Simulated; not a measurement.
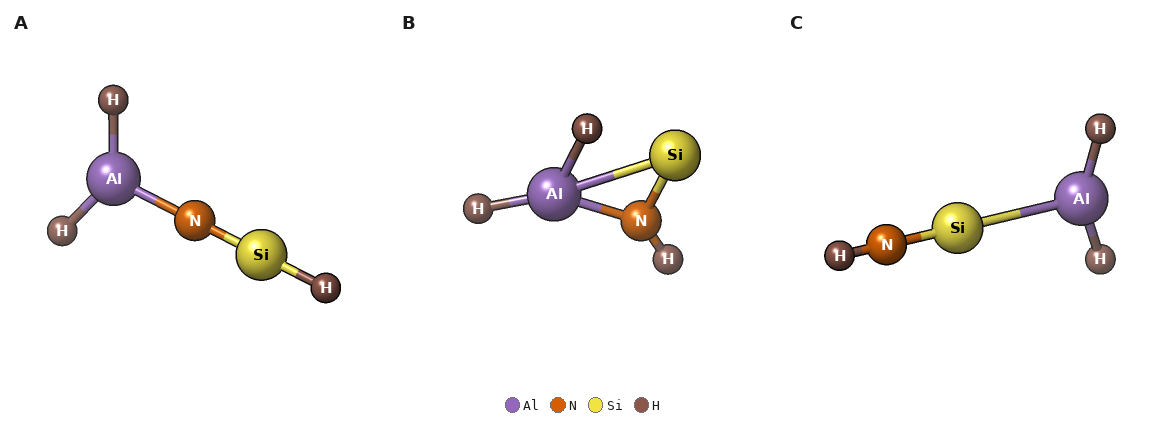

3 stationary structures of one formula. State: charge +1, singlet. Geometries: PBE0-D4/def2-TZVP. Electronic energies: PBE0-D4/def2-TZVPP, without zero-point energy. No frequency run is at hand to confirm each as a minimum.

Question: Which structure is the most stable?

Answer: B is lowest (Cs); C lies 2.130 eV above it, A lies 2.593 eV above it.

Timing: 3 timed runs behind this (PBE0-D4/def2-TZVPP; inputs of 6 atoms) took 1.8 to 2 s of wall time each, on 2 threads of Arm Neoverse V2. The hosts were shared with other jobs. The program was a development build.
